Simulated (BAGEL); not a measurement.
# B3LYP/6-31G(d) (density fitting with qzvpp-jkfit, spherical functions) run of CH3ClF2Si (SMILES FC(F)[SiH2]Cl)

What is the energy change on altering one bond length of CH3ClF2Si at B3LYP/6-31G* (density fitting with qzvpp-jkfit, spherical functions)? 

Program for the calculation: BAGEL 1.2.2.

30 further runs of the same task are left out: 30 set aside as unsound or not needed.

**1. The molecule**

The species is CH3ClF2Si (8 atoms), meant as a singlet with charge 0. As SMILES, `FC(F)[SiH2]Cl`. Geometry: relaxed at GFN2-xTB. This is one conformer, not always the lowest.

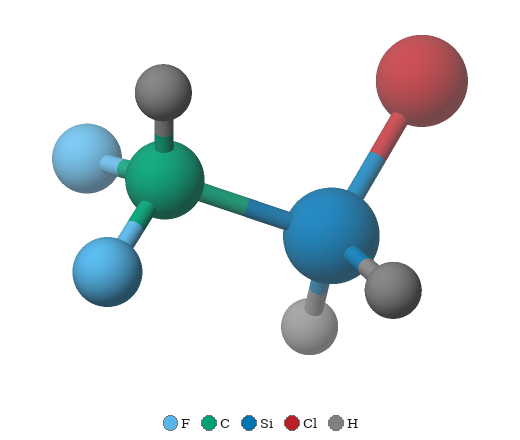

The structure, seen from a chosen angle (fluorine blue, carbon teal, silicon blue, chlorine red, hydrogen grey).

**2. The energy at B3LYP/6-31G(d) (density fitting with qzvpp-jkfit, spherical functions)**

Input file input.json:

```json
{ "bagel" : [

{
  "title" : "molecule",
  "basis" : "6-31gs.json",
  "df_basis" : "qzvpp-jkfit",
  "angstrom" : true,
  "geometry" : [
    { "atom" : "F", "xyz" : [       0.012580,      -0.575640,       1.812580 ] },
    { "atom" : "C", "xyz" : [       0.648480,      -0.086290,       0.711180 ] },
    { "atom" : "F", "xyz" : [       1.641910,      -0.973670,       0.427490 ] },
    { "atom" : "Si", "xyz" : [      -0.589030,       0.055360,      -0.781940 ] },
    { "atom" : "Cl", "xyz" : [      -1.695220,       1.685130,      -0.445590 ] },
    { "atom" : "H", "xyz" : [       1.139070,       0.848720,       1.019520 ] },
    { "atom" : "H", "xyz" : [      -1.395900,      -1.156230,      -0.770430 ] },
    { "atom" : "H", "xyz" : [       0.238110,       0.202610,      -1.972810 ] }
  ]
},

{ "title" : "ks", "xc_func" : "b3lyp" },

{ "title" : "print", "file" : "orbitals.molden", "orbitals" : true }

]}
```

The basis set 6-31G* is read from a file made from the Basis Set Exchange's data (not shown).

On the command line:

```sh
BAGEL_NUM_THREADS=1 BAGEL input.json > input.out
```

The program printed:

```text
* using 1 threads per process

  ===============================================================
  ===============================================================

  *** Geometry ***

  { "atom" : "F", "xyz" : [      0.023773,     -1.087802,      3.425280 ] },
  { "atom" : "C", "xyz" : [      1.225450,     -0.163064,      1.343935 ] },
  { "atom" : "F", "xyz" : [      3.102760,     -1.839970,      0.807839 ] },
  { "atom" : "Si", "xyz" : [     -1.113105,      0.104615,     -1.477652 ] },
  { "atom" : "Cl", "xyz" : [     -3.203502,      3.184434,     -0.842043 ] },
  { "atom" : "H", "xyz" : [      2.152530,      1.603848,      1.926614 ] },
  { "atom" : "H", "xyz" : [     -2.637869,     -2.184958,     -1.455902 ] },
  { "atom" : "H", "xyz" : [      0.449963,      0.382877,     -3.728071 ] },

  Number of auxiliary basis functions:      539

  Since a DF basis is specified, we compute 2- and 3-index integrals:
    o Being stored without compression. Storage requirement is 0.030 GB

  Number of basis functions:       84
  Number of electrons      :       58

    * METHOD: MOLECULE                             0.33

  *** Kohn-Sham DFT ***

    * Removing 15067 points whose weight is below 1.00e-10
    * Grid points: 104181

  === Nuclear Repulsion ===
   292.6642019687

       - DIIS with orbital gradients will be used.

  === KS iteration (b3lyp / 6-31gs.json) ===
      0       -962.36150918          0.12458056           0.92
      1       -921.15219766          0.15696412           0.49
      2       -813.55849341          0.21784877           0.54
      3       -980.67370238          0.09465780           0.52
      4       -979.83064884          0.08706389           0.50
      5       -988.38130863          0.03634871           0.49
      6       -989.19680553          0.01201207           0.49
      7       -989.26497135          0.00701508           0.49
      8       -989.29129645          0.00347744           0.50
      9       -989.29688332          0.00115514           0.49
     10       -989.29760168          0.00041263           0.54
     11       -989.29766017          0.00018395           0.62
     12       -989.29769403          0.00004383           0.52
     13       -989.29769546          0.00000525           0.51
     14       -989.29769547          0.00000257           0.55
     15       -989.29769548          0.00000102           0.56
     16       -989.29769548          0.00000036           0.56
     17       -989.29769548          0.00000017           0.53
     18       -989.29769548          0.00000006           0.51
     19       -989.29769548          0.00000002           0.53
     20       -989.29769548          0.00000001           0.52
    * SCF iteration converged.

    * Permanent dipole moment:
           (   -0.055953,    -0.151372,     0.483054) a.u.

    * METHOD: KS                                  12.07

    * METHOD: PRINT                                0.01

  ===============================================================
```

Run time: 13 s. Hardware: 1 thread of Intel Xeon Platinum 8488C (Sapphire Rapids), shared host; peak memory 0.45 GiB.

**3. The distorted shape at the same level**

Input file input.json:

```json
{ "bagel": [

{
  "title": "molecule",
  "basis": "6-31gs.json",
  "df_basis": "qzvpp-jkfit",
  "angstrom": "true",
  "geometry": [
    { "atom": "F", "xyz": [   -0.379894,   -1.323651,    1.565907 ] },
    { "atom": "C", "xyz": [    0.256006,   -0.834301,    0.464507 ] },
    { "atom": "F", "xyz": [    1.249436,   -1.721681,    0.180817 ] },
    { "atom": "Si", "xyz": [   -0.981504,   -0.692651,   -1.028613 ] },
    { "atom": "Cl", "xyz": [   -2.087694,    0.937119,   -0.692263 ] },
    { "atom": "H", "xyz": [    1.139070,    0.848720,    1.019520 ] },
    { "atom": "H", "xyz": [   -1.788374,   -1.904241,   -1.017103 ] },
    { "atom": "H", "xyz": [   -0.154364,   -0.545401,   -2.219483 ] }
  ]
},
{ "title": "ks", "xc_func": "b3lyp" },
{ "title": "print", "file": "orbitals.molden", "orbitals": "true" }

]}
```

The basis set 6-31G* is read from a file made from the Basis Set Exchange's data (not shown).

On the command line:

```sh
BAGEL_NUM_THREADS=1 BAGEL input.json > input.out
```

The program printed:

```text
* using 1 threads per process

  ===============================================================
  ===============================================================

  *** Geometry ***

  { "atom" : "F", "xyz" : [     -0.717896,     -2.501338,      2.959135 ] },
  { "atom" : "C", "xyz" : [      0.483781,     -1.576600,      0.877791 ] },
  { "atom" : "F", "xyz" : [      2.361092,     -3.253506,      0.341695 ] },
  { "atom" : "Si", "xyz" : [     -1.854774,     -1.308921,     -1.943797 ] },
  { "atom" : "Cl", "xyz" : [     -3.945170,      1.770898,     -1.308187 ] },
  { "atom" : "H", "xyz" : [      2.152530,      1.603848,      1.926614 ] },
  { "atom" : "H", "xyz" : [     -3.379537,     -3.598494,     -1.922046 ] },
  { "atom" : "H", "xyz" : [     -0.291706,     -1.030659,     -4.194215 ] },

  Number of auxiliary basis functions:      539

  Since a DF basis is specified, we compute 2- and 3-index integrals:
    o Being stored without compression. Storage requirement is 0.030 GB

  Number of basis functions:       84
  Number of electrons      :       58

    * METHOD: MOLECULE                             0.33

  *** Kohn-Sham DFT ***

    * Removing 14305 points whose weight is below 1.00e-10
    * Grid points: 104943

  === Nuclear Repulsion ===
   289.1760865494

       - DIIS with orbital gradients will be used.

  === KS iteration (b3lyp / 6-31gs.json) ===
      0       -962.68465317          0.12259380           0.95
      1       -925.11512202          0.17758845           0.78
      2       -812.83389455          0.20916830           0.59
      3       -942.35425837          0.17921419           0.55
      4       -978.09206463          0.09556467           0.53
      5       -986.12079021          0.06188099           0.55
      6       -988.55620771          0.03794971           0.54
      7       -989.00447835          0.01668699           0.56
      8       -989.10159302          0.01085953           0.87
      9       -989.18303343          0.00134981           0.53
     10       -989.18432015          0.00065989           0.50
     11       -989.18471786          0.00019515           0.54
     12       -989.18473710          0.00005594           0.55
     13       -989.18473876          0.00001341           0.56
     14       -989.18473884          0.00000626           0.56
     15       -989.18473886          0.00000214           0.58
     16       -989.18473886          0.00000050           0.56
     17       -989.18473886          0.00000025           0.61
     18       -989.18473886          0.00000013           0.60
     19       -989.18473886          0.00000002           0.57
     20       -989.18473886          0.00000001           0.59
    * SCF iteration converged.

    * Permanent dipole moment:
           (    0.243040,     0.341566,     0.665525) a.u.

    * METHOD: KS                                  13.36

    * METHOD: PRINT                                0.01

  ===============================================================
```

It took 14 s on 1 thread of Intel Xeon Platinum 8488C (Sapphire Rapids), shared host; peak memory 0.45 GiB.

**4. Outcome**

Level: B3LYP/6-31G* (density fitting with qzvpp-jkfit, spherical functions).

| quantity | value |
| --- | --- |
| first shape: total energy | -989.29770 Eh |
| first shape: dipole moment | 1.29 D |
| first shape: HOMO energy | -8.11 eV |
| first shape: LUMO energy | -0.20 eV |
| first shape: HOMO–LUMO gap | 7.90 eV |
| distorted shape: total energy | -989.18474 Eh |
| distorted shape: dipole moment | 2.00 D |
| distorted shape: HOMO energy | -7.33 eV |
| distorted shape: LUMO energy | -2.18 eV |
| distorted shape: HOMO–LUMO gap | 5.15 eV |
| energy change with the C2–H6 bond stretched from 1.100 to 1.980 Å | 3.074 eV |

What this shows: With the C2–H6 bond stretched from 1.100 to 1.980 Å the energy rises by 3.07 eV (71 kcal/mol). The first shape isn't relaxed at this level, so the change isn't measured from a minimum. A restricted reference can't describe the breaking bond well at this length.
